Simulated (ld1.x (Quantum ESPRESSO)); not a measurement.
# Pseudopotential generation for ytterbium: ultrasoft, PBEsol

Aim: build the potential from the settings below, then test how well it stands in for the atom: other configurations, scattering, ghost states and the plane-wave cutoff that it needs.

Program: ld1.x (Quantum ESPRESSO) 7.5. Reference atom: PBEsol, scalar-relativistic, spherical and spin-unpolarised. All values are calculated.

**1. The atom and the settings**

The settings as typed:

| Property | Result |
| --- | --- |
| element | ytterbium (Yb, Z = 70) |
| type | ultrasoft |
| frozen core | [Kr] 4d10 |
| valence charge | 24 |
| reference configuration | 4f14 5s2 5p6 5d0 6s2 6p0 |
| partial waves | 5s (bound): rcut 1.95, rcutus 2.50 bohr; 6s (bound): rcut 1.95, rcutus 2.50 bohr; 5p (bound): rcut 1.95, rcutus 2.35 bohr; 6p (bound, empty): rcut 1.95, rcutus 2.35 bohr; 5d (bound, empty): rcut 1.90, rcutus 2.40 bohr; 5d channel at 1.7 Ry: rcut 1.90, rcutus 2.40 bohr; 4f (bound): rcut 0.80, rcutus 1.15 bohr; 4f channel at 4.55 Ry: rcut 0.80, rcutus 1.15 bohr |
| local potential | all-electron potential smoothed inside 1.90 bohr (lloc = -1) |
| core correction | not asked for |
| augmentation charge | PSQ, inside the norm-conserving radii |

**2. Generation**

The input, Yb.in:

```
 &input
   title='Yb', zed=70., rel=1, dft='PBESOL', iswitch=3,
   config='[Xe] 4f14 5d0 6s2 6p0',
   nld=4, rlderiv=2.70, eminld=-6.0, emaxld=5.0, deld=0.02
 /
 &inputp
   pseudotype=3, tm=.true., lloc=-1, rcloc=1.90,
   nlcc=.false.,
   which_augfun='PSQ', rmatch_augfun_nc=.true.,
   file_pseudopw='Yb.UPF', file_wfcaegen='ae.wfc', file_wfcncgen='nc.wfc', file_beta='beta', file_chi='chi', file_wfcusgen='us.wfc'
 /
8
5S  1  0   2.00   0.00  1.95  2.50  0.0
6S  2  0   2.00   0.00  1.95  2.50  0.0
5P  2  1   6.00   0.00  1.95  2.35  0.0
6P  3  1   0.00   0.00  1.95  2.35  0.0
5D  3  2   0.00   0.00  1.90  2.40  0.0
5D  3  2   0.00   1.70  1.90  2.40  0.0
4F  4  3  14.00   0.00  0.80  1.15  0.0
4F  4  3   0.00   4.55  0.80  1.15  0.0
 &test
   configts(1)='4f14 5s2 5p6 5d0 6s2 6p0'
 /
```

Command:

```
ld1.x < Yb.in > Yb.out
```

Output in Yb.out (without the banner and most projector matrices):

```text
     Program LD1 v.7.5
     --------------------------- All-electron run ----------------------------

     Yb
     scalar relativistic calculation

     atomic number is 70.00
     dft =PBESOL   lsd =0 sic =0 latt =0  beta=0.20 tr2=1.0E-14
     Exchange-correlation= PBESOL
                           (   1   4  10   8   0   0   0)
     mesh =1269 r(mesh) =  99.63413 a.u. xmin = -7.00 dx = 0.01250
     1 Ry =  13.60569312 eV, c = 137.03599908

     n l     nl                  e(Ry)          e(Ha)          e(eV)
     1 0     1S 1( 2.00)     -4499.7418     -2249.8709    -61222.1055
     2 0     2S 1( 2.00)      -762.3879      -381.1940    -10372.8161
     2 1     2P 1( 6.00)      -671.9551      -335.9775     -9142.4144
     3 0     3S 1( 2.00)      -171.8240       -85.9120     -2337.7846
     3 1     3P 1( 6.00)      -144.5695       -72.2848     -1966.9685
     4 0     4S 1( 2.00)       -33.7819       -16.8909      -459.6255
     4 1     4P 1( 6.00)       -24.8361       -12.4180      -337.9119
     3 2     3D 1(10.00)      -111.3884       -55.6942     -1515.5160
     5 0     5S 1( 2.00)        -4.0404        -2.0202       -54.9721
     5 1     5P 1( 6.00)        -2.0182        -1.0091       -27.4595
     4 2     4D 1(10.00)       -13.0682        -6.5341      -177.8024
     4 3     4F 1(14.00)        -0.2249        -0.1124        -3.0596
     5 2     5D 1( 0.00)        -0.0499        -0.0249        -0.6784
     6 0     6S 1( 2.00)        -0.2893        -0.1447        -3.9362
     6 1     6P 1( 0.00)        -0.0797        -0.0398        -1.0841

     final scf error:  7.7E-15 reached in  34 iterations

     Etot =  -28110.876065 Ry,  -14055.438033 Ha, -382467.953163 eV

     Ekin =   30636.252158 Ry,   15318.126079 Ha,  416827.445300 eV
     Encl =  -69211.796673 Ry,  -34605.898336 Ha, -941674.466021 eV
     Eh   =   11041.470558 Ry,    5520.735279 Ha,  150226.860045 eV
     Exc  =    -576.802109 Ry,    -288.401054 Ha,   -7847.792487 eV

     normalization and overlap integrals

     s(1S/1S) =  1.000000  <r> =   0.0197  <r2> =    0.0005  r(max) =   0.0123
     s(2S/2S) =  1.000000  <r> =   0.0833  <r2> =    0.0082  r(max) =   0.0708
     s(2P/2P) =  1.000000  <r> =   0.0742  <r2> =    0.0067  r(max) =   0.0572
     s(3S/3S) =  1.000000  <r> =   0.2168  <r2> =    0.0537  r(max) =   0.1997
     s(3P/3P) =  1.000000  <r> =   0.2163  <r2> =    0.0542  r(max) =   0.1972
     s(4S/4S) =  1.000000  <r> =   0.4880  <r2> =    0.2689  r(max) =   0.4557
     s(4P/4P) =  1.000000  <r> =   0.5184  <r2> =    0.3059  r(max) =   0.4790
     s(3D/3D) =  1.000000  <r> =   0.1961  <r2> =    0.0451  r(max) =   0.1595
     s(5S/5S) =  1.000000  <r> =   1.2080  <r2> =    1.6462  r(max) =   1.0661
     s(5P/5P) =  1.000000  <r> =   1.4507  <r2> =    2.4070  r(max) =   1.2386
     s(4D/4D) =  1.000000  <r> =   0.5602  <r2> =    0.3646  r(max) =   0.4912
     s(4F/4F) =  1.000001  <r> =   0.7912  <r2> =    0.8859  r(max) =   0.4851
     s(5D/5D) =  1.000000  <r> =   3.8321  <r2> =   19.6663  r(max) =   2.1202
     s(6S/6S) =  1.000000  <r> =   3.9084  <r2> =   17.4593  r(max) =   3.2838
     s(6P/6P) =  1.000000  <r> =   5.7870  <r2> =   39.0182  r(max) =   4.6600

     ------------------------ End of All-electron run ------------------------

     --------------------- Generating US pseudopotential ---------------------

      Generating local potential from pseudized AE potential:
      Matching radius rcloc =   1.9000

      Local pseudo, rcloc= 1.918 Estimated cut-off energy=     6.82 Ry
      Wfc-us  5S rcutus= 2.526  Estimated cut-off energy=     9.16 Ry
      Wfc-us  6S rcutus= 2.526  Estimated cut-off energy=    18.64 Ry
      Wfc-us  5P rcutus= 2.343  Estimated cut-off energy=    15.53 Ry
      Wfc-us  6P rcutus= 2.343  Estimated cut-off energy=    28.76 Ry
      Wfc-us  5D rcutus= 2.402  Estimated cut-off energy=    19.32 Ry
      Wfc-us  5D rcutus= 2.402  Estimated cut-off energy=    30.59 Ry
      Wfc-us  4F rcutus= 1.164  Estimated cut-off energy=   117.14 Ry
      Wfc-us  4F rcutus= 1.164  Estimated cut-off energy=    99.21 Ry

     Q pseudized with Bessel functions
     Expected ecutrho=     873.7944 due to l1=  3   l2=  3

     ------------------- End of pseudopotential generation -------------------

     [... the all-electron block is printed once more ...]


     Computing logarithmic derivative in   2.70547
     Computing logarithmic derivative in   2.70547
     Computing the partial wave expansion
     R is outside the sphere for l=    0 j= 0.00
     R is outside the sphere for l=    0 j= 0.00
     R is outside the sphere for l=    1 j= 0.00
     R is outside the sphere for l=    1 j= 0.00
     R is outside the sphere for l=    2 j= 0.00
     R is outside the sphere for l=    2 j= 0.00
     R is outside the sphere for l=    3 j= 0.00
     R is outside the sphere for l=    3 j= 0.00

     ---------------------- Testing the pseudopotential ----------------------

     Yb
     scalar relativistic calculation

     atomic number is 70.00   valence charge is 24.00
     dft =PBESOL   lsd =0 sic =0 latt =0  beta=0.20 tr2=1.0E-14
     mesh =1269 r(mesh) =  99.63413 xmin = -7.00 dx = 0.01250

     n l     nl             e AE (Ry)        e PS (Ry)    De AE-PS (Ry)
     4 3     4F   1(14.00)       -0.22488       -0.22485       -0.00003
     1 0     5S   1( 2.00)       -4.04038       -4.04035       -0.00002
     2 1     5P   1( 6.00)       -2.01824       -2.01822       -0.00002
     3 2     5D   1( 0.00)       -0.04986       -0.04985       -0.00001
     2 0     6S   1( 2.00)       -0.28930       -0.28930       -0.00000
     3 1     6P   1( 0.00)       -0.07968       -0.07968       -0.00000

     eps = 6.3E-15  iter = 12

     Etot =  -28110.876065 Ry,  -14055.438033 Ha, -382467.953163 eV
     Etotps =  -491.032091 Ry,    -245.516045 Ha,   -6680.831940 eV

     Ekin =     135.220099 Ry,      67.610049 Ha,    1839.763168 eV
     Encl =   -1078.417262 Ry,    -539.208631 Ha,  -14672.614327 eV
     Ehrt =     480.773933 Ry,     240.386967 Ha,    6541.262599 eV
     Ecxc =     -43.573287 Ry,     -21.786644 Ha,    -592.844773 eV
     Epseu=      14.964426 Ry,       7.482213 Ha,     203.601392 eV

     ---------------------- End of pseudopotential test ----------------------
```

It took 1.8 s on 1 thread, shared host. (Generation and the later configuration tests together.)

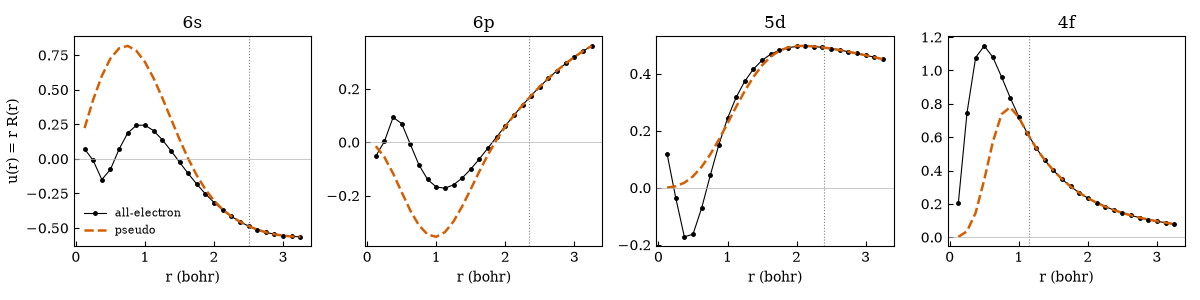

All-electron and pseudo partial waves (6s, 6p, 5d, 4f), with the matching radii dotted. The curves join 26 sampled radii, too few to resolve the innermost nodes.

**3. Transferability test**

The input, Yb.test.in:

```
 &input
   title='Yb', zed=70., rel=1, dft='PBESOL', iswitch=2,
   config='[Xe] 4f14 5d0 6s2 6p0'
 /
 &test
   file_pseudo='Yb.UPF', nconf=8,
   configts(1)='4f14 5s2 5p6 5d0 6s2 6p0',
   configts(2)='4f14 5s2 5p6 5d0 6s1 6p0',
   configts(3)='4f14 5s2 5p6 5d0 6s0 6p0',
   configts(4)='4f13 5s2 5p6 5d0 6s0 6p0',
   configts(5)='4f14 5s2 5p6 5d1 6s0 6p0',
   configts(6)='4f13 5s2 5p6 5d1 6s2 6p0',
   configts(7)='4f13 5s2 5p6 5d1 6s1 6p0',
   configts(8)='4f14 5s2 5p6 5d1 6s1 6p0'
 /
```

Command:

```
ld1.x < Yb.test.in > Yb.test.out
```

Yb.test.out, the pseudopotential blocks:

```text
     ---------------------- Testing the pseudopotential ----------------------

     Yb
     scalar relativistic calculation

     atomic number is 70.00   valence charge is 24.00
     dft =PBESOL   lsd =0 sic =0 latt =0  beta=0.20 tr2=1.0E-14
     mesh =1269 r(mesh) =  99.63413 xmin = -7.00 dx = 0.01250

     n l     nl             e AE (Ry)        e PS (Ry)    De AE-PS (Ry)
     4 3     4F   1(14.00)       -0.22488       -0.22485       -0.00003
     1 0     5S   1( 2.00)       -4.04038       -4.04035       -0.00002
     2 1     5P   1( 6.00)       -2.01824       -2.01822       -0.00002
     3 2     5D   1( 0.00)       -0.04986       -0.04985       -0.00001
     2 0     6S   1( 2.00)       -0.28930       -0.28930       -0.00000
     3 1     6P   1( 0.00)       -0.07968       -0.07968       -0.00000

     eps = 6.2E-15  iter = 12

     Etot =  -28110.876065 Ry,  -14055.438033 Ha, -382467.953163 eV
     Etotps =  -491.032091 Ry,    -245.516045 Ha,   -6680.831941 eV

     Ekin =     135.220099 Ry,      67.610050 Ha,    1839.763172 eV
     Encl =   -1078.417262 Ry,    -539.208631 Ha,  -14672.614330 eV
     Ehrt =     480.773934 Ry,     240.386967 Ha,    6541.262601 eV
     Ecxc =     -43.573287 Ry,     -21.786644 Ha,    -592.844773 eV
     Epseu=      14.964426 Ry,       7.482213 Ha,     203.601389 eV

     ---------------------- End of pseudopotential test ----------------------

     ---------------------- Testing the pseudopotential ----------------------

     Yb
     scalar relativistic calculation

     atomic number is 70.00   valence charge is 24.00
     dft =PBESOL   lsd =0 sic =0 latt =0  beta=0.20 tr2=1.0E-14
     mesh =1269 r(mesh) =  99.63413 xmin = -7.00 dx = 0.01250

     n l     nl             e AE (Ry)        e PS (Ry)    De AE-PS (Ry)
     4 3     4F   1(14.00)       -0.72019       -0.72219        0.00200
     1 0     5S   1( 2.00)       -4.54179       -4.54075       -0.00104
     2 1     5P   1( 6.00)       -2.51872       -2.51792       -0.00081
     3 2     5D   1( 0.00)       -0.47562       -0.47504       -0.00058
     2 0     6S   1( 1.00)       -0.68059       -0.68035       -0.00024
     3 1     6P   1( 0.00)       -0.40311       -0.40318        0.00007

     eps = 7.5E-15  iter = 12

     Etot =  -28110.395071 Ry,  -14055.197535 Ha, -382461.408896 eV
     Etotps =  -490.551002 Ry,    -245.275501 Ha,   -6674.286391 eV
     dEtot_ae =       0.480995 Ry
     dEtot_ps =       0.481089 Ry,   Delta E=      -0.000094 Ry

     Ekin =     133.878991 Ry,      66.939495 Ha,    1821.516463 eV
     Encl =   -1066.457884 Ry,    -533.228942 Ha,  -14509.898695 eV
     Ehrt =     469.131871 Ry,     234.565935 Ha,    6382.864266 eV
     Ecxc =     -43.275292 Ry,     -21.637646 Ha,    -588.790344 eV
     Epseu=      16.171313 Ry,       8.085656 Ha,     220.021920 eV

     ---------------------- End of pseudopotential test ----------------------

     ---------------------- Testing the pseudopotential ----------------------

     Yb
     scalar relativistic calculation

     atomic number is 70.00   valence charge is 24.00
     dft =PBESOL   lsd =0 sic =0 latt =0  beta=0.20 tr2=1.0E-14
     mesh =1269 r(mesh) =  99.63413 xmin = -7.00 dx = 0.01250

     n l     nl             e AE (Ry)        e PS (Ry)    De AE-PS (Ry)
     4 3     4F   1(14.00)       -1.29810       -1.30297        0.00487
     1 0     5S   1( 2.00)       -5.12795       -5.12524       -0.00271
     2 1     5P   1( 6.00)       -3.10080       -3.09874       -0.00206
     3 2     5D   1( 0.00)       -0.97780       -0.97623       -0.00157
     2 0     6S   1( 0.00)       -1.10689       -1.10626       -0.00063
     3 1     6P   1( 0.00)       -0.75592       -0.75652        0.00060

     eps = 3.6E-15  iter = 11

     Etot =  -28109.503842 Ry,  -14054.751921 Ha, -382449.283110 eV
     Etotps =  -489.659797 Ry,    -244.829899 Ha,   -6662.160935 eV
     dEtot_ae =       1.372224 Ry
     dEtot_ps =       1.372294 Ry,   Delta E=      -0.000070 Ry

     Ekin =     131.195500 Ry,      65.597750 Ha,    1785.005712 eV
     Encl =   -1052.475757 Ry,    -526.237878 Ha,  -14319.662168 eV
     Ehrt =     456.042548 Ry,     228.021274 Ha,    6204.774961 eV
     Ecxc =     -42.975168 Ry,     -21.487584 Ha,    -584.706941 eV
     Epseu=      18.553079 Ry,       9.276540 Ha,     252.427502 eV

     ---------------------- End of pseudopotential test ----------------------
```

5 tests gave no usable energy difference (4f13 5s2 5p6 5d0 6s0 6p0; 4f14 5s2 5p6 5d1 6s0 6p0; 4f13 5s2 5p6 5d1 6s2 6p0; 4f13 5s2 5p6 5d1 6s1 6p0; others); the test run stopped with "negative rho".

Energies count from the reference configuration 4f14 5s2 5p6 5d0 6s2 6p0; the error is all-electron less pseudo.

| valence configuration | charge | ΔE all-electron (eV) | error AE − PS (meV) |
| --- | --- | --- | --- |
| 4f14 5s2 5p6 5d0 6s1 6p0 | +1 | 6.544 | -1.3 |
| 4f14 5s2 5p6 5d0 6s0 6p0 | +2 | 18.670 | -1.0 |

**4. Scattering by logarithmic derivatives**

Taken from the files of the generation run. The phase is arctan(r·u′/u) with u = r·R, unwrapped, with energies in Ry. A pole is an energy at which the radial function vanishes at the test radius. The pseudo phase is shifted by a multiple of π to meet the all-electron one at the reference energy. Levels narrower than the energy grid can be missing from the poles. Left out: s, p, where the overlap operator is not positive , so their phases aren't trusted. The last column is the largest difference on the grid between −1 and +1 Ry.

```tsv
channel	radius (bohr)	reference (Ry)	poles AE	poles PS	window around the reference with phases within 0.05 rad (Ry)	largest difference near zero (rad)
d	2.71	-0.05	0.99	0.99	the whole range	0.000
f	2.71	-0.22	-0.19, 4.24	-0.19, 4.24	the whole range	0.002
```

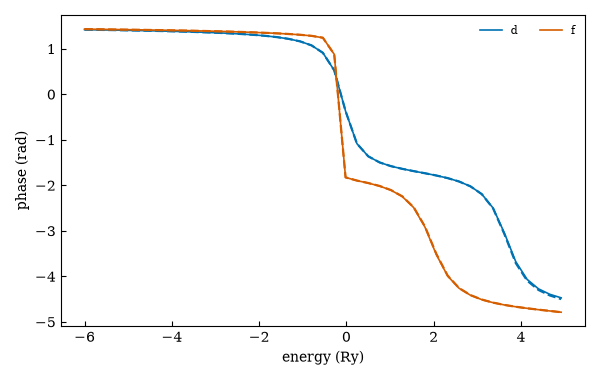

All-electron (solid) and pseudo (dashed) phases against energy.

**5. Cutoff and ghost test in a Bessel basis**

This step uses the generator's waves and projectors in a separate script. Basis: spherical Bessel functions vanishing at 20 bohr, q² up to the cutoff; potential fixed at the reference.

No cutoffs are read. The overlap operator is not positive in s, p (lowest eigenvalue -0.400), so the test is not defined there. The ghost test is not conclusive.

**6. What came out**

| quantity | value |
| --- | --- |
| cutoffs | not determined |
| bound ghosts | not determined |
| largest test error (AE − PS) | -1.3 meV, for 4f14 5s2 5p6 5d0 6s1 6p0 (5 tests unsolved) |
| largest phase difference near zero energy, channels read | 0.002 rad |
| lowest eigenvalue of the overlap (Bessel basis) | -0.400 (p) |
| density cutoff estimated by the generator | 874 Ry |

In words: The overlap operator is not positive definite in s, p, so a plane-wave run would break down once the basis is large enough. The worst unpolarised test, 4f14 5s2 5p6 5d0 6s1 6p0, is off by 1.3 meV on 6.5 eV; by total energies transferability rates as very good where solved. The test run broke off, so later configurations gave nothing; the verdict rests on few tests. No cutoffs are read. Ghosts could not be judged. Near zero energy the phases of the channels with partial waves that could be evaluated agree within 0.002 rad.
